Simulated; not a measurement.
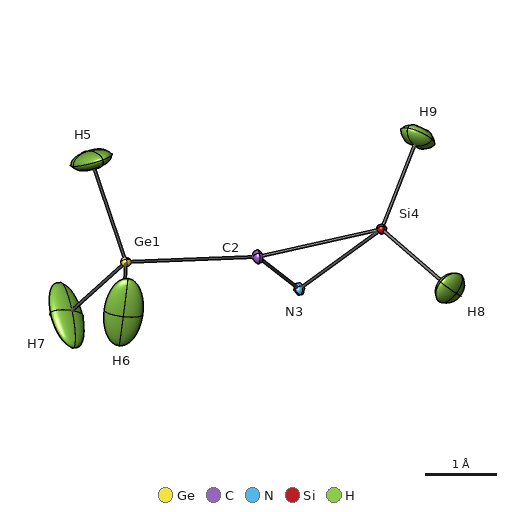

Displacement ellipsoids at the 50 % level, from the internal vibrations of the free molecule (harmonic, no overall translation or rotation; no half-axis is drawn under 0.075 Å). Vibrations computed with RKS PBE0-D4/def2-TZVP. Temperature: 100 K.

List U_eq and the three principal root-mean-square amplitudes for each kind of atom.

| atom | U_eq (Å²) | rms amplitudes (Å) |
| --- | --- | --- |
| Ge1 | 0.00015 | 0.007, 0.008, 0.018 |
| C2 | 0.0033 | 0.035, 0.063, 0.069 |
| N3 | 0.0027 | 0.036, 0.053, 0.063 |
| Si4 | 0.00087 | 0.021, 0.025, 0.039 |
| H5, H6 | 0.0538 | 0.087, 0.178, 0.349 |
| H7 | 0.0533 | 0.088, 0.180, 0.346 |
| H8, H9 | 0.0231 | 0.088, 0.158, 0.191 |

Run time: the PBE0-D4/def2-TZVP vibrational analysis behind this (9 atoms in its input) took 2.6 min (wall time) on 4 threads (processor not recorded). The program was a development build.
